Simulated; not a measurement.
# The band structure of BiCl₃ monolayer

BiCl₃ monolayer; a = 6.980 Å in the plane. The bands below were calculated with the PBE functional (a plane-wave cutoff of 420 eV and 12 × 12 × 1 k-points). Zero is the top of the valence band.

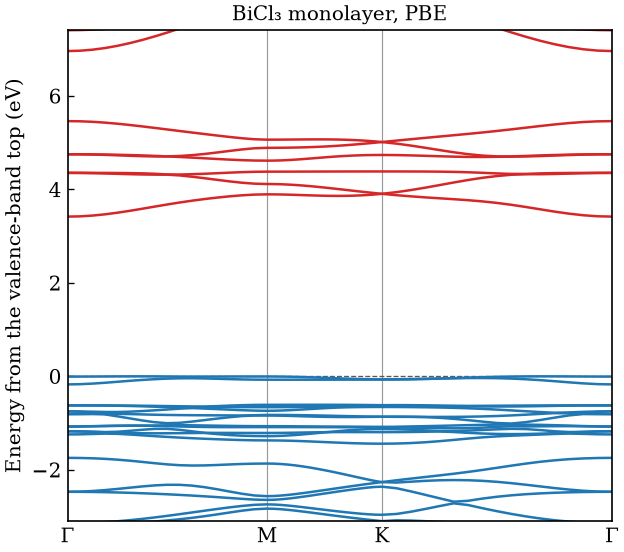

On the lines shown, the highest filled state is between Γ and M (about 38 % of the way from Γ), the lowest empty one at Γ. The gap is 3.42 eV, only 5 meV less than the smallest vertical one. The uppermost set of filled bands, two in number, spans 0.2 eV on these lines. A gap of 0.4 eV parts them from the next set. Gaps from PBE tend to fall short of measured ones, often by a third or more. Spin–orbit coupling is left out.

```
point  highest filled (eV)  lowest empty (eV)  difference (eV)
    Γ                −0.01               3.42             3.42
    M                 0.00               3.89             3.90
    K                −0.07               3.91             3.97
```

The run (SCF, bands and DOS, PBE-D3(BJ), BiCl3, 8 atoms, k-mesh 12×12×1, cutoff 420 eV) took 36 s on 2 threads of Intel Xeon 6975P-C (Granite Rapids), shared host.
